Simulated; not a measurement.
## Electronic structure of C3H6Si in real space

```yaml
atoms:
  - { symbol: C, position_ang: [-1.3058, 1.5640, -0.7946] }
  - { symbol: C, position_ang: [-0.4415, 0.5943, -0.7380] }
  - { symbol: C, position_ang: [0.4191, -0.3767, -0.6409] }
  - { symbol: Si, position_ang: [0.8766, -1.1061, 1.0088] }
  - { symbol: H, position_ang: [-0.9886, 2.5997, -0.7405] }
  - { symbol: H, position_ang: [-2.3659, 1.3627, -0.9043] }
  - { symbol: H, position_ang: [0.8749, -0.7635, -1.5514] }
  - { symbol: H, position_ang: [2.3353, -0.9495, 1.2566] }
  - { symbol: H, position_ang: [0.5679, -2.5613, 1.0322] }
  - { symbol: H, position_ang: [0.1111, -0.4147, 2.0749] }
```

Geometry: PBE0-D4/def2-TZVP.

Level of theory: RKS PBE0-D4/def2-TZVPP.

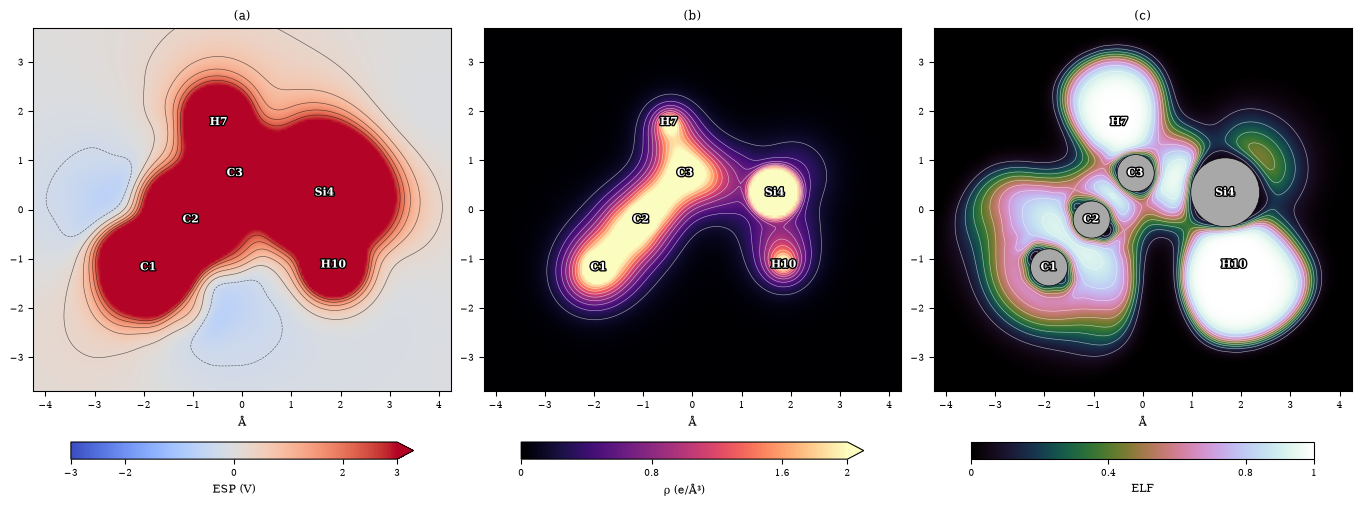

Figure 1. (a) molecular electrostatic potential; (b) electron density; (c) ELF on the plane of atoms Si4, C3 and H7. Grey discs cover the atomic cores in the ELF map.

Question: Describe what can be read from this map.

Answer: Atoms in the plane: C, Si and H. C–C (1.30 Å): ρ is about 2.5 e/Å³ halfway; the ELF peaks at about 0.90 between the atoms (a multiple bond). C–Si (1.86 Å): ρ at the midpoint is about 0.95 e/Å³; the ELF peaks at about 0.95 between the atoms (a shared electron pair). C–H (1.09 Å): ρ is about 2 e/Å³ halfway; the ELF climbs to about 1 towards the hydrogen, as it does in any bond to H; a covalent bond by its length. Si–H (1.48 Å): ρ at the midpoint is about 0.81 e/Å³; the ELF climbs to about 1 towards the hydrogen. In this plane, outside the dense part of the molecule, the potential is most negative (−0.7 V) near C1.

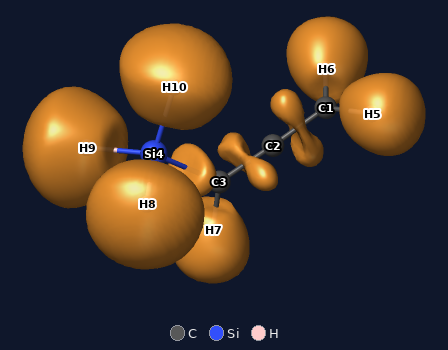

Figure 2. Isosurface of the electron localisation function at 0.85 (orange), seen at a tilt. Core shells and regions of very low density are left out.

Question: What do the ELF domains correspond to?

Answer: The surface consists of two regions between bonded C–C atoms (shared pairs), one region between bonded C–Si atoms (shared pairs) and six regions around hydrogen nuclei.

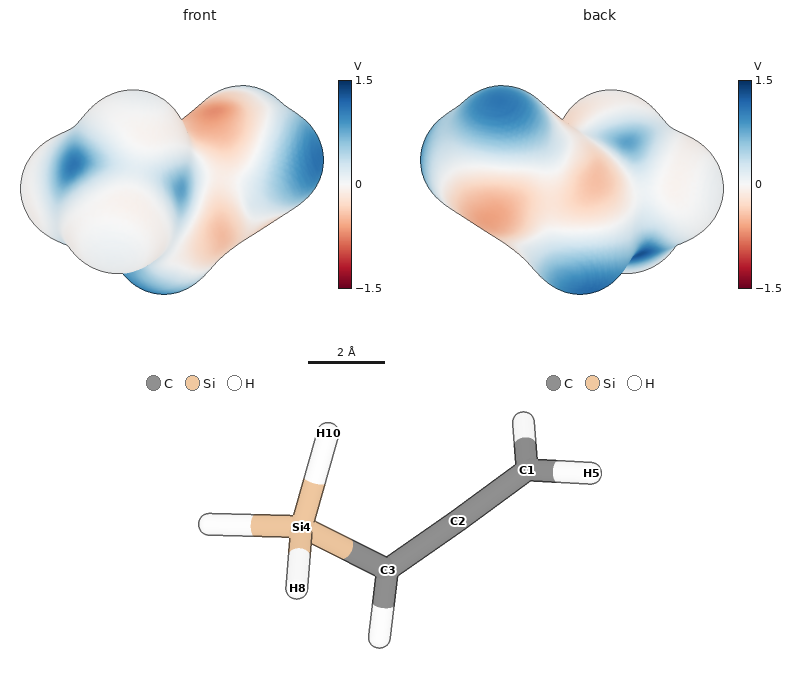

Figure 3. The molecular electrostatic potential painted on the density surface at 0.002 e/bohr³, seen from the front and from behind; the colour scale runs from red (negative) to blue (positive). The bare structure is drawn below in the same view.

Question: Where is the surface potential most negative and most positive?

Answer: The most negative region (about −0.6 V) lies over the π face of C1 and C2, the most positive (about +1.1 V) over Si4, H5 and H7.

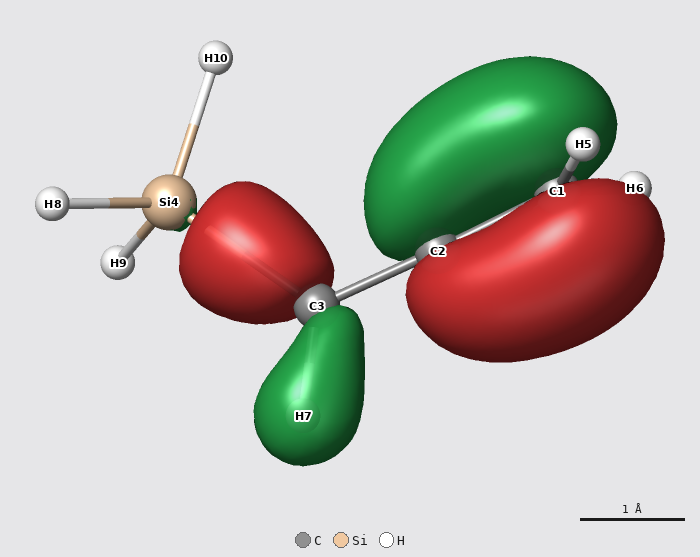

Figure 4. The HOMO at ±0.15 Å⁻³ᐟ² (green and red are the two phases), seen at a tilt.

Question: What is the character of this orbital?

Answer: By Hirshfeld shares it lies mainly on C1 (about 40 %), C2 (about 25 %), C3 (about 10 %) and Si4 (about 5 %); π-bonding across C1–C2. Its energy is −7.55 eV.

Cost: the PBE0-D4/def2-TZVPP single point behind this (10 atoms in its input) took 3.3 s of wall time on 2 threads of Arm Neoverse V1. Command: `dft run in.yaml --threads 2 --pin off --events-out ev --progress --plain --max-ram 4352MiB`. The host was shared, and the program was a development build.
